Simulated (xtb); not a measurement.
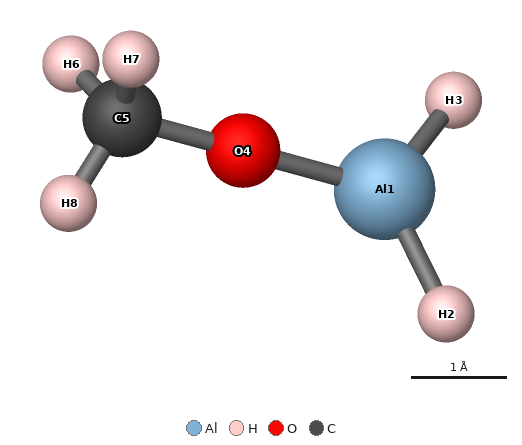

Fig. 1: The input geometry (ball-and-stick view, seen at a tilt; atoms are numbered from 1 in the order of the input). Sticks mark near contacts. Bond lengths as drawn: Al–H 1.53 Å, Al–O 1.64 Å, C–H 1.09 Å and C–O 1.40 Å.

**Geometry relaxation, with input and output: CH5AlO (part 1 of 2)**

The run: geometry relaxation of CH5AlO (AlH2(OMe)), SMILES [H][Al]([H])[O]C. Method and program: GFN2-xTB (xtb 6.7.1).

The geometry comes from this level: GFN2-xTB.

The input (start.xyz)
```
8
start
Al     0.67880     1.29646     0.82038
H      2.15610     1.24568     1.22646
H     -0.18595     2.51719     1.15351
O      0.01437     0.02659     0.01933
C     -0.55305    -1.05619    -0.66822
H     -1.32666    -0.69882    -1.35034
H     -1.00010    -1.75591     0.04191
H      0.21649    -1.57500    -1.24303
```

Command:
```bash
xtb start.xyz --gfn2 -o vtight --parallel 1 | tee out.txt
```

Output
```
* xtb version 6.7.1
   ID    Z sym.   atoms
    1   13 Al     1
    2    1 H      2, 3, 6-8
    3    8 O      4
    4    6 C      5

           -------------------------------------------------
          |                Calculation Setup                |
           -------------------------------------------------

          program call               : xtb start.xyz --gfn2 -o vtight --parallel 1
          coordinate file            : start.xyz
          omp threads                :                     1

           -------------------------------------------------
          |                 G F N 2 - x T B                 |
           -------------------------------------------------

      * Hamiltonian:
        H0-scaling (s, p, d)           1.850000    2.230000    2.230000
        zeta-weighting                 0.500000
      * Dispersion:
        s8                             2.700000
        a1                             0.520000
        a2                             5.000000
        s9                             5.000000
      * Repulsion:
        kExp                           1.500000    1.000000
        rExp                           1.000000
      * Coulomb:
        alpha                          2.000000
        third order                    shell-resolved
        anisotropic                    true
        a3                             3.000000
        a5                             4.000000
        cn-shift                       1.200000
        cn-exp                         4.000000
        max-rad                        5.000000

          ...................................................
          :                      SETUP                      :
          :.................................................:
          :  # basis functions                  23          :
          :  # atomic orbitals                  22          :
          :  # shells                           12          :
          :  # electrons                        18          :
          :  max. iterations                   250          :
          :  Hamiltonian                  GFN2-xTB          :
          :  restarted?                      false          :
          :  GBSA solvation                  false          :
          :  PC potential                    false          :
          :  electronic temp.          300.0000000     K    :
          :  accuracy                    1.0000000          :
          :  -> integral cutoff          0.2500000E+02      :
          :  -> integral neglect         0.1000000E-07      :
          :  -> SCF convergence          0.1000000E-05 Eh   :
          :  -> wf. convergence          0.1000000E-03 e    :
          :  Broyden damping             0.4000000          :
          :  net charge                          0          :
          :  unpaired electrons                  0          :
          ...................................................

 iter      E             dE          RMSdq      gap      omega  full diag
   1     -9.8920071 -0.989201E+01  0.189E+01    5.28       0.0  T
   2     -9.9660345 -0.740274E-01  0.117E+01    5.24       1.0  T
   3     -9.9632547  0.277981E-02  0.251E+00    4.45       1.0  T
   4     -9.9768835 -0.136288E-01  0.791E-01    4.85       1.0  T
   5     -9.9775567 -0.673174E-03  0.440E-01    5.00       1.0  T
   6     -9.9776366 -0.799255E-04  0.966E-02    4.95       1.0  T
   7     -9.9776509 -0.142673E-04  0.390E-02    4.98       1.0  T
   8     -9.9776517 -0.835402E-06  0.988E-03    4.97       3.6  T
   9     -9.9776517  0.304279E-08  0.376E-03    4.97       9.4  T
  10     -9.9776518 -0.282291E-07  0.135E-03    4.97      26.2  T
  11     -9.9776518 -0.268296E-09  0.295E-04    4.97     119.8  T
  12     -9.9776518 -0.177049E-09  0.610E-05    4.97     579.9  T

   *** convergence criteria satisfied after 12 iterations ***

         #    Occupation            Energy/Eh            Energy/eV
      -------------------------------------------------------------
         1        2.0000           -0.6903823             -18.7863
       ...           ...                  ...                  ...
         3        2.0000           -0.5516016             -15.0098
         4        2.0000           -0.5375519             -14.6275
         5        2.0000           -0.5375091             -14.6264
         6        2.0000           -0.4703626             -12.7992
         7        2.0000           -0.4391499             -11.9499
         8        2.0000           -0.4387779             -11.9398
         9        2.0000           -0.4010738             -10.9138 (HOMO)
        10                         -0.2183995              -5.9430 (LUMO)
        11                         -0.1777304              -4.8363
        12                         -0.1591046              -4.3295
        13                         -0.1270898              -3.4583
        14                         -0.0524679              -1.4277
       ...                                ...                  ...
        22                          0.9923901              27.0043
      -------------------------------------------------------------
                  HL-Gap            0.1826743 Eh            4.9708 eV
             Fermi-level           -0.3097367 Eh           -8.4284 eV

 SCC (total)                   0 d,  0 h,  0 min,  0.005 sec
 SCC setup                      ...        0 min,  0.000 sec (  1.846%)
 Dispersion                     ...        0 min,  0.000 sec (  0.815%)
 classical contributions        ...        0 min,  0.000 sec (  0.321%)
 integral evaluation            ...        0 min,  0.001 sec ( 12.526%)
 iterations                     ...        0 min,  0.003 sec ( 58.020%)
 molecular gradient             ...        0 min,  0.001 sec ( 23.252%)
 printout                       ...        0 min,  0.000 sec (  2.705%)

         :::::::::::::::::::::::::::::::::::::::::::::::::::::
         ::                     SUMMARY                     ::
         :::::::::::::::::::::::::::::::::::::::::::::::::::::
         :: total energy              -9.887919731539 Eh    ::
         :: gradient norm              0.000480804039 Eh/a0 ::
         :: HOMO-LUMO gap              4.970820592407 eV    ::
         ::.................................................::
         :: SCC energy                -9.977650883347 Eh    ::
         :: -> isotropic ES            0.043358381197 Eh    ::
         :: -> anisotropic ES          0.007558200180 Eh    ::
         :: -> anisotropic XC         -0.006491346931 Eh    ::
         :: -> dispersion             -0.002782447670 Eh    ::
         :: repulsion energy           0.089731151808 Eh    ::
         :: add. restraining           0.000000000000 Eh    ::
         :: total charge              -0.000000000000 e     ::
         :::::::::::::::::::::::::::::::::::::::::::::::::::::

      -----------------------------------------------------------
     |                   =====================                   |
     |                        A N C O P T                        |
     |                   =====================                   |
     |               Approximate Normal Coordinate               |
     |                Rational Function Optimizer                |
      -----------------------------------------------------------
      -----------------------------------------------------------
     |                   =====================                   |
     |                        A N C O P T                        |
     |                   =====================                   |
     |               Approximate Normal Coordinate               |
     |                Rational Function Optimizer                |
      -----------------------------------------------------------

          ...................................................
          :                      SETUP                      :
          :.................................................:
          :   optimization level         verytight          :
          :   max. optcycles                   200          :
          :   ANC micro-cycles                  20          :
          :   degrees of freedom                18          :
          :.................................................:
          :   RF solver                   davidson          :
          :   write xtbopt.log                true          :
          :   linear?                        false          :
          :   energy convergence         0.1000000E-06 Eh   :
          :   grad. convergence          0.2000000E-03 Eh/α :
          :   maxmium RF displ.          1.0000000          :
          :   Hlow (freq-cutoff)         0.1000000E-01      :
          :   Hmax (freq-cutoff)         5.0000000          :
          :   S6 in model hess.         20.0000000          :
          ...................................................

generating ANC from exact Hessian ...
Using Lindh-Hessian (1995)
 Shifting diagonal of input Hessian by    9.7886210012082357E-003
 Lowest  eigenvalues of input Hessian
    0.000000    0.000000    0.000000    0.000000    0.000000    0.000000
    0.010000    0.011234    0.011392    0.031395    0.049174    0.064130
    0.114646    0.119374    0.120640    0.147722    0.226143    0.272615
 Highest eigenvalues
    0.412075    0.505099    0.978377    1.114674    1.156542    1.990273

........................................................................
.............................. CYCLE    1 ..............................
........................................................................

 iter      E             dE          RMSdq      gap      omega  full diag
   1     -9.9776518 -0.997765E+01  0.667E-06    4.97       0.0  T
   2     -9.9776518 -0.888178E-13  0.229E-06    4.97   15427.5  T
   3     -9.9776518 -0.355271E-14  0.213E-06    4.97   16612.2  T
     SCC iter.                  ...        0 min,  0.001 sec
     gradient                   ...        0 min,  0.001 sec
 * total energy  :    -9.8879197 Eh     change       -0.3169021E-11 Eh
   gradient norm :     0.0004802 Eh/α   predicted     0.0000000E+00 (-100.00%)
   displ. norm   :     0.0068814 α      lambda       -0.1041965E-05
   maximum displ.:     0.0048747 α      in ANC's #1, #6, #5, ...

........................................................................
.............................. CYCLE    2 ..............................
........................................................................

 iter      E             dE          RMSdq      gap      omega  full diag
   1     -9.9776603 -0.997766E+01  0.293E-02    4.97       0.0  T
   2     -9.9776609 -0.581096E-06  0.978E-03    4.97       3.6  T
   3     -9.9776609 -0.150227E-07  0.446E-03    4.97       7.9  T
   4     -9.9776609 -0.486976E-09  0.711E-04    4.97      49.7  T
   5     -9.9776609 -0.375611E-10  0.333E-04    4.97     106.2  T
     SCC iter.                  ...        0 min,  0.001 sec
     gradient                   ...        0 min,  0.001 sec
 * total energy  :    -9.8879197 Eh     change       -0.2107406E-08 Eh
   gradient norm :     0.0002656 Eh/α   predicted    -0.5201605E-06 (*******%)
   displ. norm   :     0.0095502 α      lambda       -0.9941904E-06
   maximum displ.:     0.0094735 α      in ANC's #1, #3, #7, ...

........................................................................
.............................. CYCLE    3 ..............................
........................................................................

 iter      E             dE          RMSdq      gap      omega  full diag
   1     -9.9776658 -0.997767E+01  0.449E-02    4.97       0.0  T
   2     -9.9776666 -0.857417E-06  0.194E-02    4.97       1.8  T
   3     -9.9776666 -0.218057E-07  0.842E-03    4.97       4.2  T
   4     -9.9776666 -0.205864E-08  0.685E-04    4.97      51.6  T
   5     -9.9776666 -0.176321E-10  0.773E-05    4.97     457.1  T
     SCC iter.                  ...        0 min,  0.001 sec
     gradient                   ...        0 min,  0.001 sec
 * total energy  :    -9.8879201 Eh     change       -0.3378201E-06 Eh
   gradient norm :     0.0002941 Eh/α   predicted    -0.4965049E-06 (  46.97%)
   displ. norm   :     0.0037938 α      lambda       -0.4132794E-06
   maximum displ.:     0.0029240 α      in ANC's #1, #3, #12, ...

........................................................................
.............................. CYCLE    4 ..............................
........................................................................

 iter      E             dE          RMSdq      gap      omega  full diag
   1     -9.9776617 -0.997766E+01  0.130E-02    4.97       0.0  T
   2     -9.9776617 -0.722849E-07  0.582E-03    4.97       6.1  T
   3     -9.9776617 -0.199461E-08  0.248E-03    4.97      14.3  T
   4     -9.9776617 -0.171449E-09  0.465E-04    4.97      76.0  T
   5     -9.9776617 -0.557332E-10  0.217E-04    4.97     162.8  T
     SCC iter.                  ...        0 min,  0.001 sec
     gradient                   ...        0 min,  0.001 sec
 * total energy  :    -9.8879203 Eh     change       -0.2461834E-06 Eh
   gradient norm :     0.0000981 Eh/α   predicted    -0.2077768E-06 ( -15.60%)
   displ. norm   :     0.0011042 α      lambda       -0.5444057E-07
   maximum displ.:     0.0007690 α      in ANC's #6, #9, #3, ...

........................................................................
.............................. CYCLE    5 ..............................
........................................................................

 iter      E             dE          RMSdq      gap      omega  full diag
   1     -9.9776595 -0.997766E+01  0.298E-03    4.97       0.0  T
   2     -9.9776595 -0.217629E-08  0.183E-03    4.97      19.3  T
   3     -9.9776595 -0.579963E-10  0.631E-04    4.97      56.0  T
   4     -9.9776595 -0.164899E-10  0.679E-05    4.97     520.9  T
     SCC iter.                  ...        0 min,  0.001 sec
     gradient                   ...        0 min,  0.001 sec
 * total energy  :    -9.8879204 Eh     change       -0.4400757E-07 Eh
   gradient norm :     0.0000407 Eh/α   predicted    -0.2537928E-07 ( -42.33%)
   displ. norm   :     0.0011091 α      lambda       -0.1711836E-07
   maximum displ.:     0.0008554 α      in ANC's #1, #6, #12, ...

   *** GEOMETRY OPTIMIZATION CONVERGED AFTER 5 ITERATIONS ***
```

The xtb run behind this (8 atoms in its input) took 0.07 s of wall time on one thread of Intel Xeon at 2.5 GHz (Skylake/Cascade Lake). The host was shared, so the time is rough.
